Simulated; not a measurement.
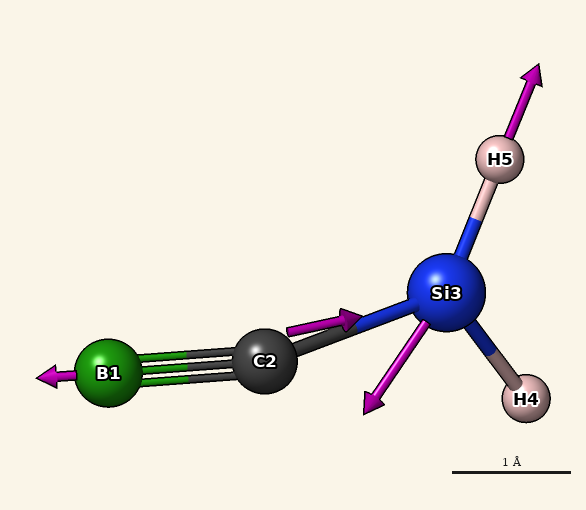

Arrows show the forces on the atoms, 0.08 Å of arrow for 1 eV/Å; forces under a tenth of the largest aren't drawn. State: charge −1, singlet. Level of theory: r2SCAN-D4/def2-TZVPPD.

Q: On which atom is the force largest, and how large is it?

A: On Si3: 12.21 eV/Å.

Q: Which bond do the forces act along most?

A: Si3–H5, now 1.220 Å: the forces push its atoms apart, so a first step downhill lengthens it.

List the force components in the frame of the picture (x right, y up, z towards the viewer), in eV/Å.

```tsv
atom	Fx	Fy	Fz
B1	−4.47	−0.31	0.15
C2	8.06	1.75	−2.39
Si3	−6.78	−9.97	1.93
H4	−0.11	0.45	0.23
H5	3.30	8.09	0.07
```

The r2SCAN-D4/def2-TZVPPD run behind this (5 atoms in its input) took 2.3 s (wall time) on 4 threads (processor not recorded). The program was a development build.
